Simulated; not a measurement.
**Molecular dynamics, with input and output: CH3ClZn (part 1 of 2)**

CH3ClZn, computed with RKS BHLYP-D4/def2-TZVP.

It belongs to a series of runs on one base structure; here: dynamics from the start.

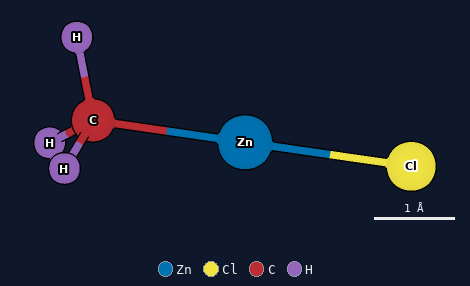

*The input geometry (ball-and-stick view, seen at a tilt). Sticks mark near contacts.*

Bond lengths as drawn: Cl–Zn 2.12 Å, C–H 1.08 Å and C–Zn 1.94 Å.

Input file:
```yaml
crystal:
  periodic: [false, false, false]
  atoms:
    - { symbol: Zn, position_ang: [0.0, 1.0e-06, -0.005054] }
    - { symbol: Cl, position_ang: [0.0, 0.0, 2.114527] }
    - { symbol: C, position_ang: [0.0, 0.0, -1.943864] }
    - { symbol: H, position_ang: [0.271765, -0.978913, -2.319037] }
    - { symbol: H, position_ang: [-0.983647, 0.254101, -2.319036] }
    - { symbol: H, position_ang: [0.711881, 0.724812, -2.319036] }
basis:
  gaussian: { orbitals: def2-TZVP }
hamiltonian:
  xc: { name: BHLYP }
  dispersion: d4
md:
  timestep: 0.25
  n_steps: 150
  ensemble: nve
  temperature: 200.0
  initial_velocities: maxwell_boltzmann
  seed: 809163
```

Run as:
```bash
dft run input.yaml --threads 4 --pin off --max-ram 5120MiB --backend cpu --events-out ev --progress --plain --runs-dir out
```

Output:
```
Engine: dft, aarch64-unknown-linux-gnu
Functional definition: BHLYP
  parameter a = 0.5
  exchange = (1 - a)*b88_x + a*exact_x
  correlation = lyp_c
1066 factors; integrals over basis functions are off by at most 4.0e-4 eV
mean field evaluation 1: about -62023.8895 eV, gradient 5.0e1 eV
mean field evaluation 2: about -62023.3898 eV, gradient 5.9e1 eV
mean field evaluation 4: about -62028.8602 eV, gradient 2.1e0 eV
mean field evaluation 8: about -62029.0409 eV, gradient 5.0e-1 eV
mean field evaluation 16: about -62029.0413 eV, gradient 1.5e-5 eV
mean field -62029.04132077 eV, -2279.5252237442 hartree, gradient 1.4e-5 eV, S^2 0.000000; 0 other end points of the search recorded, 0 dependent functions left out
the calculation of the forces begins
reference -62029.04148374 eV, -2279.5252297329 hartree; 28, 28 occupied and 106, 106 virtual orbitals, 1066 factors
md step     0: t =     0.00 fs  T =   200.0 K  F+E_penalty+E_count = -62029.15655753 eV  E_kin = 0.103408 eV  conserved = -62029.05314953 eV  (30 SCF iters)
these checks for a lower state are left out or cut short: starts, cluster_reference, orbital_swaps, neighbouring_geometries, increment
1066 factors; integrals over basis functions are off by at most 4.0e-4 eV
mean field -62029.04044132 eV, -2279.5251914247 hartree, gradient 7.2e-5 eV, S^2 0.000000; 0 other end points of the search recorded, 0 dependent functions left out
the calculation of the forces begins
reference -62029.04060434 eV, -2279.5251974156 hartree; 28, 28 occupied and 106, 106 virtual orbitals, 1066 factors
md step     1: t =     0.25 fs  T =   198.3 K  F+E_penalty+E_count = -62029.15567369 eV  E_kin = 0.102529 eV  conserved = -62029.05314434 eV  (34 SCF iters)
[... from here on the SCF iterations and repeated set-up lines of each step are left out, up to the last step ...]
md step     2: t =     0.50 fs  T =   193.2 K  F+E_penalty+E_count = -62029.15302615 eV  E_kin = 0.099895 eV  conserved = -62029.05313163 eV  (34 SCF iters)
md step     3: t =     0.75 fs  T =   185.1 K  F+E_penalty+E_count = -62029.14881191 eV  E_kin = 0.095699 eV  conserved = -62029.05311273 eV  (34 SCF iters)
md step     4: t =     1.00 fs  T =   174.5 K  F+E_penalty+E_count = -62029.14332703 eV  E_kin = 0.090238 eV  conserved = -62029.05308937 eV  (35 SCF iters)
md step     5: t =     1.25 fs  T =   162.2 K  F+E_penalty+E_count = -62029.13693964 eV  E_kin = 0.083876 eV  conserved = -62029.05306347 eV  (35 SCF iters)
md step     6: t =     1.50 fs  T =   149.0 K  F+E_penalty+E_count = -62029.13005911 eV  E_kin = 0.077022 eV  conserved = -62029.05303709 eV  (26 SCF iters)
md step     7: t =     1.75 fs  T =   135.6 K  F+E_penalty+E_count = -62029.12310386 eV  E_kin = 0.070092 eV  conserved = -62029.05301213 eV  (26 SCF iters)
md step     8: t =     2.00 fs  T =   122.8 K  F+E_penalty+E_count = -62029.11647043 eV  E_kin = 0.063480 eV  conserved = -62029.05299034 eV  (26 SCF iters)
md step     9: t =     2.25 fs  T =   111.3 K  F+E_penalty+E_count = -62029.11050572 eV  E_kin = 0.057533 eV  conserved = -62029.05297312 eV  (26 SCF iters)
md step    10: t =     2.50 fs  T =   101.6 K  F+E_penalty+E_count = -62029.10548450 eV  E_kin = 0.052523 eV  conserved = -62029.05296146 eV  (25 SCF iters)
md step    11: t =     2.75 fs  T =    94.1 K  F+E_penalty+E_count = -62029.10159311 eV  E_kin = 0.048637 eV  conserved = -62029.05295594 eV  (26 SCF iters)
md step    12: t =     3.00 fs  T =    88.9 K  F+E_penalty+E_count = -62029.09892022 eV  E_kin = 0.045964 eV  conserved = -62029.05295667 eV  (25 SCF iters)
md step    13: t =     3.25 fs  T =    86.1 K  F+E_penalty+E_count = -62029.09745504 eV  E_kin = 0.044492 eV  conserved = -62029.05296330 eV  (25 SCF iters)
md step    14: t =     3.50 fs  T =    85.3 K  F+E_penalty+E_count = -62029.09709255 eV  E_kin = 0.044117 eV  conserved = -62029.05297511 eV  (25 SCF iters)
md step    15: t =     3.75 fs  T =    86.4 K  F+E_penalty+E_count = -62029.09764541 eV  E_kin = 0.044654 eV  conserved = -62029.05299102 eV  (25 SCF iters)
md step    16: t =     4.00 fs  T =    88.7 K  F+E_penalty+E_count = -62029.09886132 eV  E_kin = 0.045852 eV  conserved = -62029.05300965 eV  (26 SCF iters)
md step    17: t =     4.25 fs  T =    91.7 K  F+E_penalty+E_count = -62029.10044513 eV  E_kin = 0.047416 eV  conserved = -62029.05302945 eV  (26 SCF iters)
md step    18: t =     4.50 fs  T =    94.8 K  F+E_penalty+E_count = -62029.10208399 eV  E_kin = 0.049035 eV  conserved = -62029.05304875 eV  (26 SCF iters)
md step    19: t =     4.75 fs  T =    97.5 K  F+E_penalty+E_count = -62029.10347433 eV  E_kin = 0.050408 eV  conserved = -62029.05306584 eV  (26 SCF iters)
md step    20: t =     5.00 fs  T =    99.2 K  F+E_penalty+E_count = -62029.10434894 eV  E_kin = 0.051270 eV  conserved = -62029.05307914 eV  (26 SCF iters)
md step    21: t =     5.25 fs  T =    99.4 K  F+E_penalty+E_count = -62029.10450247 eV  E_kin = 0.051415 eV  conserved = -62029.05308725 eV  (29 SCF iters)
md step    22: t =     5.50 fs  T =    98.1 K  F+E_penalty+E_count = -62029.10381326 eV  E_kin = 0.050724 eV  conserved = -62029.05308913 eV  (26 SCF iters)
md step    23: t =     5.75 fs  T =    95.1 K  F+E_penalty+E_count = -62029.10225943 eV  E_kin = 0.049175 eV  conserved = -62029.05308424 eV  (27 SCF iters)
md step    24: t =     6.00 fs  T =    90.6 K  F+E_penalty+E_count = -62029.09992719 eV  E_kin = 0.046855 eV  conserved = -62029.05307260 eV  (26 SCF iters)
md step    25: t =     6.25 fs  T =    85.0 K  F+E_penalty+E_count = -62029.09700936 eV  E_kin = 0.043954 eV  conserved = -62029.05305497 eV  (26 SCF iters)
md step    26: t =     6.50 fs  T =    78.8 K  F+E_penalty+E_count = -62029.09379311 eV  E_kin = 0.040760 eV  conserved = -62029.05303277 eV  (27 SCF iters)
md step    27: t =     6.75 fs  T =    72.8 K  F+E_penalty+E_count = -62029.09063643 eV  E_kin = 0.037628 eV  conserved = -62029.05300810 eV  (26 SCF iters)
md step    28: t =     7.00 fs  T =    67.6 K  F+E_penalty+E_count = -62029.08793469 eV  E_kin = 0.034951 eV  conserved = -62029.05298354 eV  (26 SCF iters)
md step    29: t =     7.25 fs  T =    64.1 K  F+E_penalty+E_count = -62029.08607976 eV  E_kin = 0.033118 eV  conserved = -62029.05296188 eV  (26 SCF iters)
md step    30: t =     7.50 fs  T =    62.8 K  F+E_penalty+E_count = -62029.08541600 eV  E_kin = 0.032470 eV  conserved = -62029.05294580 eV  (26 SCF iters)
md step    31: t =     7.75 fs  T =    64.3 K  F+E_penalty+E_count = -62029.08619825 eV  E_kin = 0.033261 eV  conserved = -62029.05293750 eV  (25 SCF iters)
md step    32: t =     8.00 fs  T =    68.9 K  F+E_penalty+E_count = -62029.08855747 eV  E_kin = 0.035619 eV  conserved = -62029.05293838 eV  (25 SCF iters)
md step    33: t =     8.25 fs  T =    76.5 K  F+E_penalty+E_count = -62029.09247897 eV  E_kin = 0.039530 eV  conserved = -62029.05294883 eV  (25 SCF iters)
md step    34: t =     8.50 fs  T =    86.7 K  F+E_penalty+E_count = -62029.09779667 eV  E_kin = 0.044829 eV  conserved = -62029.05296809 eV  (26 SCF iters)
md step    35: t =     8.75 fs  T =    99.0 K  F+E_penalty+E_count = -62029.10420483 eV  E_kin = 0.051210 eV  conserved = -62029.05299441 eV  (25 SCF iters)
md step    36: t =     9.00 fs  T =   112.7 K  F+E_penalty+E_count = -62029.11128583 eV  E_kin = 0.058261 eV  conserved = -62029.05302521 eV  (24 SCF iters)
md step    37: t =     9.25 fs  T =   126.7 K  F+E_penalty+E_count = -62029.11855053 eV  E_kin = 0.065493 eV  conserved = -62029.05305746 eV  (26 SCF iters)
md step    38: t =     9.50 fs  T =   140.0 K  F+E_penalty+E_count = -62029.12548591 eV  E_kin = 0.072398 eV  conserved = -62029.05308805 eV  (26 SCF iters)
md step    39: t =     9.75 fs  T =   151.8 K  F+E_penalty+E_count = -62029.13160407 eV  E_kin = 0.078490 eV  conserved = -62029.05311414 eV  (34 SCF iters)
md step    40: t =    10.00 fs  T =   161.2 K  F+E_penalty+E_count = -62029.13648678 eV  E_kin = 0.083353 eV  conserved = -62029.05313353 eV  (34 SCF iters)
md step    41: t =    10.25 fs  T =   167.6 K  F+E_penalty+E_count = -62029.13982094 eV  E_kin = 0.086676 eV  conserved = -62029.05314477 eV  (34 SCF iters)
md step    42: t =    10.50 fs  T =   170.7 K  F+E_penalty+E_count = -62029.14142171 eV  E_kin = 0.088274 eV  conserved = -62029.05314728 eV  (34 SCF iters)
md step    43: t =    10.75 fs  T =   170.4 K  F+E_penalty+E_count = -62029.14124219 eV  E_kin = 0.088101 eV  conserved = -62029.05314134 eV  (29 SCF iters)
md step    44: t =    11.00 fs  T =   166.8 K  F+E_penalty+E_count = -62029.13936977 eV  E_kin = 0.086242 eV  conserved = -62029.05312794 eV  (34 SCF iters)
md step    45: t =    11.25 fs  T =   160.3 K  F+E_penalty+E_count = -62029.13601093 eV  E_kin = 0.082902 eV  conserved = -62029.05310862 eV  (34 SCF iters)
md step    46: t =    11.50 fs  T =   151.6 K  F+E_penalty+E_count = -62029.13146708 eV  E_kin = 0.078382 eV  conserved = -62029.05308532 eV  (26 SCF iters)
md step    47: t =    11.75 fs  T =   141.3 K  F+E_penalty+E_count = -62029.12610445 eV  E_kin = 0.073044 eV  conserved = -62029.05306009 eV  (26 SCF iters)
md step    48: t =    12.00 fs  T =   130.1 K  F+E_penalty+E_count = -62029.12032128 eV  E_kin = 0.067286 eV  conserved = -62029.05303499 eV  (26 SCF iters)
md step    49: t =    12.25 fs  T =   119.0 K  F+E_penalty+E_count = -62029.11451522 eV  E_kin = 0.061503 eV  conserved = -62029.05301187 eV  (26 SCF iters)
md step    50: t =    12.50 fs  T =   108.4 K  F+E_penalty+E_count = -62029.10905351 eV  E_kin = 0.056061 eV  conserved = -62029.05299230 eV  (27 SCF iters)
md step    51: t =    12.75 fs  T =    99.2 K  F+E_penalty+E_count = -62029.10424783 eV  E_kin = 0.051270 eV  conserved = -62029.05297745 eV  (26 SCF iters)
md step    52: t =    13.00 fs  T =    91.6 K  F+E_penalty+E_count = -62029.10033529 eV  E_kin = 0.047367 eV  conserved = -62029.05296806 eV  (26 SCF iters)
md step    53: t =    13.25 fs  T =    86.1 K  F+E_penalty+E_count = -62029.09746615 eV  E_kin = 0.044502 eV  conserved = -62029.05296445 eV  (25 SCF iters)
md step    54: t =    13.50 fs  T =    82.6 K  F+E_penalty+E_count = -62029.09569847 eV  E_kin = 0.042732 eV  conserved = -62029.05296653 eV  (25 SCF iters)
md step    55: t =    13.75 fs  T =    81.3 K  F+E_penalty+E_count = -62029.09499935 eV  E_kin = 0.042026 eV  conserved = -62029.05297385 eV  (25 SCF iters)
md step    56: t =    14.00 fs  T =    81.7 K  F+E_penalty+E_count = -62029.09525213 eV  E_kin = 0.042266 eV  conserved = -62029.05298564 eV  (25 SCF iters)
md step    57: t =    14.25 fs  T =    83.7 K  F+E_penalty+E_count = -62029.09626866 eV  E_kin = 0.043268 eV  conserved = -62029.05300088 eV  (25 SCF iters)
md step    58: t =    14.50 fs  T =    86.6 K  F+E_penalty+E_count = -62029.09780585 eV  E_kin = 0.044787 eV  conserved = -62029.05301837 eV  (26 SCF iters)
md step    59: t =    14.75 fs  T =    90.0 K  F+E_penalty+E_count = -62029.09958536 eV  E_kin = 0.046549 eV  conserved = -62029.05303673 eV  (26 SCF iters)
md step    60: t =    15.00 fs  T =    93.3 K  F+E_penalty+E_count = -62029.10131577 eV  E_kin = 0.048261 eV  conserved = -62029.05305454 eV  (26 SCF iters)
md step    61: t =    15.25 fs  T =    96.0 K  F+E_penalty+E_count = -62029.10271602 eV  E_kin = 0.049646 eV  conserved = -62029.05307031 eV  (26 SCF iters)
md step    62: t =    15.50 fs  T =    97.6 K  F+E_penalty+E_count = -62029.10353917 eV  E_kin = 0.050457 eV  conserved = -62029.05308260 eV  (26 SCF iters)
md step    63: t =    15.75 fs  T =    97.7 K  F+E_penalty+E_count = -62029.10359533 eV  E_kin = 0.050505 eV  conserved = -62029.05309016 eV  (26 SCF iters)
md step    64: t =    16.00 fs  T =    96.1 K  F+E_penalty+E_count = -62029.10277183 eV  E_kin = 0.049680 eV  conserved = -62029.05309195 eV  (26 SCF iters)
md step    65: t =    16.25 fs  T =    92.8 K  F+E_penalty+E_count = -62029.10104917 eV  E_kin = 0.047962 eV  conserved = -62029.05308731 eV  (29 SCF iters)
md step    66: t =    16.50 fs  T =    87.9 K  F+E_penalty+E_count = -62029.09851060 eV  E_kin = 0.045434 eV  conserved = -62029.05307613 eV  (26 SCF iters)
md step    67: t =    16.75 fs  T =    81.8 K  F+E_penalty+E_count = -62029.09534330 eV  E_kin = 0.042284 eV  conserved = -62029.05305893 eV  (26 SCF iters)
md step    68: t =    17.00 fs  T =    75.0 K  F+E_penalty+E_count = -62029.09182948 eV  E_kin = 0.038793 eV  conserved = -62029.05303687 eV  (26 SCF iters)
md step    69: t =    17.25 fs  T =    68.3 K  F+E_penalty+E_count = -62029.08832696 eV  E_kin = 0.035315 eV  conserved = -62029.05301182 eV  (26 SCF iters)
md step    70: t =    17.50 fs  T =    62.4 K  F+E_penalty+E_count = -62029.08523918 eV  E_kin = 0.032253 eV  conserved = -62029.05298619 eV  (26 SCF iters)
md step    71: t =    17.75 fs  T =    58.0 K  F+E_penalty+E_count = -62029.08297685 eV  E_kin = 0.030014 eV  conserved = -62029.05296268 eV  (26 SCF iters)
md step    72: t =    18.00 fs  T =    56.0 K  F+E_penalty+E_count = -62029.08191481 eV  E_kin = 0.028971 eV  conserved = -62029.05294409 eV  (26 SCF iters)
md step    73: t =    18.25 fs  T =    56.9 K  F+E_penalty+E_count = -62029.08234857 eV  E_kin = 0.029416 eV  conserved = -62029.05293283 eV  (25 SCF iters)
md step    74: t =    18.50 fs  T =    61.0 K  F+E_penalty+E_count = -62029.08445645 eV  E_kin = 0.031526 eV  conserved = -62029.05293064 eV  (25 SCF iters)
md step    75: t =    18.75 fs  T =    68.3 K  F+E_penalty+E_count = -62029.08827259 eV  E_kin = 0.035334 eV  conserved = -62029.05293831 eV  (25 SCF iters)
md step    76: t =    19.00 fs  T =    78.8 K  F+E_penalty+E_count = -62029.09367501 eV  E_kin = 0.040720 eV  conserved = -62029.05295548 eV  (25 SCF iters)
md step    77: t =    19.25 fs  T =    91.7 K  F+E_penalty+E_count = -62029.10039123 eV  E_kin = 0.047410 eV  conserved = -62029.05298074 eV  (25 SCF iters)
md step    78: t =    19.50 fs  T =   106.4 K  F+E_penalty+E_count = -62029.10802104 eV  E_kin = 0.055009 eV  conserved = -62029.05301169 eV  (25 SCF iters)
md step    79: t =    19.75 fs  T =   121.9 K  F+E_penalty+E_count = -62029.11607397 eV  E_kin = 0.063029 eV  conserved = -62029.05304532 eV  (27 SCF iters)
md step    80: t =    20.00 fs  T =   137.2 K  F+E_penalty+E_count = -62029.12401657 eV  E_kin = 0.070938 eV  conserved = -62029.05307839 eV  (34 SCF iters)
md step    81: t =    20.25 fs  T =   151.3 K  F+E_penalty+E_count = -62029.13132346 eV  E_kin = 0.078216 eV  conserved = -62029.05310780 eV  (34 SCF iters)
md step    82: t =    20.50 fs  T =   163.2 K  F+E_penalty+E_count = -62029.13752625 eV  E_kin = 0.084395 eV  conserved = -62029.05313095 eV  (33 SCF iters)
md step    83: t =    20.75 fs  T =   172.3 K  F+E_penalty+E_count = -62029.14225457 eV  E_kin = 0.089109 eV  conserved = -62029.05314602 eV  (34 SCF iters)
md step    84: t =    21.00 fs  T =   178.2 K  F+E_penalty+E_count = -62029.14526536 eV  E_kin = 0.092113 eV  conserved = -62029.05315204 eV  (34 SCF iters)
md step    85: t =    21.25 fs  T =   180.5 K  F+E_penalty+E_count = -62029.14645814 eV  E_kin = 0.093309 eV  conserved = -62029.05314902 eV  (34 SCF iters)
md step    86: t =    21.50 fs  T =   179.4 K  F+E_penalty+E_count = -62029.14587581 eV  E_kin = 0.092738 eV  conserved = -62029.05313775 eV  (29 SCF iters)
md step    87: t =    21.75 fs  T =   175.2 K  F+E_penalty+E_count = -62029.14369226 eV  E_kin = 0.090573 eV  conserved = -62029.05311975 eV  (34 SCF iters)
md step    88: t =    22.00 fs  T =   168.4 K  F+E_penalty+E_count = -62029.14018910 eV  E_kin = 0.087092 eV  conserved = -62029.05309698 eV  (34 SCF iters)
md step    89: t =    22.25 fs  T =   159.9 K  F+E_penalty+E_count = -62029.13572475 eV  E_kin = 0.082653 eV  conserved = -62029.05307164 eV  (34 SCF iters)
md step    90: t =    22.50 fs  T =   150.2 K  F+E_penalty+E_count = -62029.13069962 eV  E_kin = 0.077654 eV  conserved = -62029.05304598 eV  (34 SCF iters)
md step    91: t =    22.75 fs  T =   140.2 K  F+E_penalty+E_count = -62029.12552048 eV  E_kin = 0.072498 eV  conserved = -62029.05302208 eV  (26 SCF iters)
md step    92: t =    23.00 fs  T =   130.7 K  F+E_penalty+E_count = -62029.12056734 eV  E_kin = 0.067566 eV  conserved = -62029.05300167 eV  (26 SCF iters)
md step    93: t =    23.25 fs  T =   122.2 K  F+E_penalty+E_count = -62029.11616534 eV  E_kin = 0.063179 eV  conserved = -62029.05298610 eV  (26 SCF iters)
md step    94: t =    23.50 fs  T =   115.2 K  F+E_penalty+E_count = -62029.11256319 eV  E_kin = 0.059587 eV  conserved = -62029.05297622 eV  (26 SCF iters)
md step    95: t =    23.75 fs  T =   110.1 K  F+E_penalty+E_count = -62029.10991928 eV  E_kin = 0.056947 eV  conserved = -62029.05297238 eV  (26 SCF iters)
md step    96: t =    24.00 fs  T =   107.0 K  F+E_penalty+E_count = -62029.10829553 eV  E_kin = 0.055321 eV  conserved = -62029.05297449 eV  (26 SCF iters)
md step    97: t =    24.25 fs  T =   105.7 K  F+E_penalty+E_count = -62029.10765865 eV  E_kin = 0.054677 eV  conserved = -62029.05298208 eV  (25 SCF iters)
md step    98: t =    24.50 fs  T =   106.2 K  F+E_penalty+E_count = -62029.10788777 eV  E_kin = 0.054893 eV  conserved = -62029.05299430 eV  (25 SCF iters)
md step    99: t =    24.75 fs  T =   107.9 K  F+E_penalty+E_count = -62029.10878771 eV  E_kin = 0.055778 eV  conserved = -62029.05301010 eV  (25 SCF iters)
md step   100: t =    25.00 fs  T =   110.4 K  F+E_penalty+E_count = -62029.11010634 eV  E_kin = 0.057078 eV  conserved = -62029.05302819 eV  (26 SCF iters)
md step   101: t =    25.25 fs  T =   113.2 K  F+E_penalty+E_count = -62029.11155523 eV  E_kin = 0.058508 eV  conserved = -62029.05304721 eV  (27 SCF iters)
md step   102: t =    25.50 fs  T =   115.6 K  F+E_penalty+E_count = -62029.11283241 eV  E_kin = 0.059767 eV  conserved = -62029.05306564 eV  (26 SCF iters)
md step   103: t =    25.75 fs  T =   117.1 K  F+E_penalty+E_count = -62029.11364651 eV  E_kin = 0.060565 eV  conserved = -62029.05308199 eV  (26 SCF iters)
md step   104: t =    26.00 fs  T =   117.3 K  F+E_penalty+E_count = -62029.11374101 eV  E_kin = 0.060646 eV  conserved = -62029.05309481 eV  (26 SCF iters)
md step   105: t =    26.25 fs  T =   115.7 K  F+E_penalty+E_count = -62029.11291764 eV  E_kin = 0.059815 eV  conserved = -62029.05310278 eV  (27 SCF iters)
md step   106: t =    26.50 fs  T =   112.1 K  F+E_penalty+E_count = -62029.11105746 eV  E_kin = 0.057953 eV  conserved = -62029.05310479 eV  (27 SCF iters)
md step   107: t =    26.75 fs  T =   106.4 K  F+E_penalty+E_count = -62029.10813778 eV  E_kin = 0.055038 eV  conserved = -62029.05310014 eV  (26 SCF iters)
md step   108: t =    27.00 fs  T =    98.9 K  F+E_penalty+E_count = -62029.10424293 eV  E_kin = 0.051154 eV  conserved = -62029.05308862 eV  (29 SCF iters)
md step   109: t =    27.25 fs  T =    89.9 K  F+E_penalty+E_count = -62029.09956678 eV  E_kin = 0.046496 eV  conserved = -62029.05307063 eV  (26 SCF iters)
md step   110: t =    27.50 fs  T =    80.0 K  F+E_penalty+E_count = -62029.09440520 eV  E_kin = 0.041358 eV  conserved = -62029.05304732 eV  (26 SCF iters)
md step   111: t =    27.75 fs  T =    69.9 K  F+E_penalty+E_count = -62029.08913733 eV  E_kin = 0.036117 eV  conserved = -62029.05302053 eV  (26 SCF iters)
md step   112: t =    28.00 fs  T =    60.3 K  F+E_penalty+E_count = -62029.08419587 eV  E_kin = 0.031203 eV  conserved = -62029.05299268 eV  (27 SCF iters)
md step   113: t =    28.25 fs  T =    52.3 K  F+E_penalty+E_count = -62029.08002800 eV  E_kin = 0.027061 eV  conserved = -62029.05296662 eV  (26 SCF iters)
md step   114: t =    28.50 fs  T =    46.6 K  F+E_penalty+E_count = -62029.07705048 eV  E_kin = 0.024105 eV  conserved = -62029.05294525 eV  (27 SCF iters)
md step   115: t =    28.75 fs  T =    43.9 K  F+E_penalty+E_count = -62029.07560372 eV  E_kin = 0.022673 eV  conserved = -62029.05293121 eV  (26 SCF iters)
md step   116: t =    29.00 fs  T =    44.5 K  F+E_penalty+E_count = -62029.07591079 eV  E_kin = 0.022984 eV  conserved = -62029.05292643 eV  (25 SCF iters)
md step   117: t =    29.25 fs  T =    48.6 K  F+E_penalty+E_count = -62029.07804730 eV  E_kin = 0.025115 eV  conserved = -62029.05293185 eV  (26 SCF iters)
```

Timing: the BHLYP-D4/def2-TZVP dynamics run behind this (6 atoms in its input) took 4.3 min of wall time on 4 threads of Arm Neoverse V2, with a peak memory of 0.28 GiB. The host was shared, and the program was a development build.
